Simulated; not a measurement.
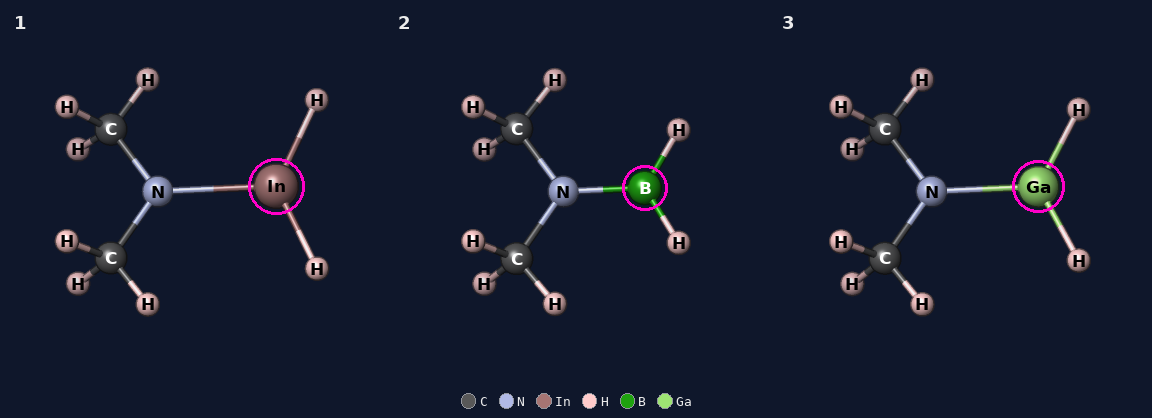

3 molecules with one skeleton, seen from the same side and at one scale; the atom that differs is circled. Each species is neutral and a spin singlet. Computed geometries: PBE0-D4/def2-TZVP optimisations, one conformation each. Properties computed with an electronic-structure code. Elements past Kr carry core potentials.

One atom differs, called X below: In in panel 1, B in panel 2, Ga in panel 3. Their formulas are C2H8InN (`C[N](C)[InH2]`), C2H8BN (`BN(C)C`), C2H8GaN (`C[N](C)[GaH2]`).

**Rank them by the length of X–N, lowest first (PBE0-D4/def2-TZVP).**

2 (B), 3 (Ga), 1 (In).

**Rank them by the HOMO energy (Kohn–Sham orbital), lowest first (PBE-D4/def2-TZVPP).**

2 (B), 3 (Ga), 1 (In).

Give the values. With PBE0-D4/def2-TZVP: mean length of X–H (Å), length of X–N (Å), angle H–X–H (°). With PBE-D4/def2-TZVPP: dipole moment (D), HOMO energy (Kohn–Sham orbital) (eV), HOMO–LUMO gap (eV).

```csv
quantity,1 (In),2 (B),3 (Ga)
mean length of X–H (Å),1.712,1.198,1.561
length of X–N (Å),2.019,1.385,1.820
angle H–X–H (°),132.2,122.1,127.9
dipole moment (D),0.42,2.11,1.00
HOMO energy (Kohn–Sham orbital) (eV),−4.83,−6.22,−5.19
HOMO–LUMO gap (eV),2.96,5.46,3.61
```

Wall-clock times with 12 atoms in the input: PBE-D4/def2-TZVPP single point (3 runs), 2.5 to 6.5 s each; PBE0-D4/def2-TZVP relaxation (3 runs), 21 to 36 s each. They ran on 2 to 4 threads of Arm Neoverse V1 (where recorded). Each time covers all that its run computed. Some hosts were shared, and the program was a development build.
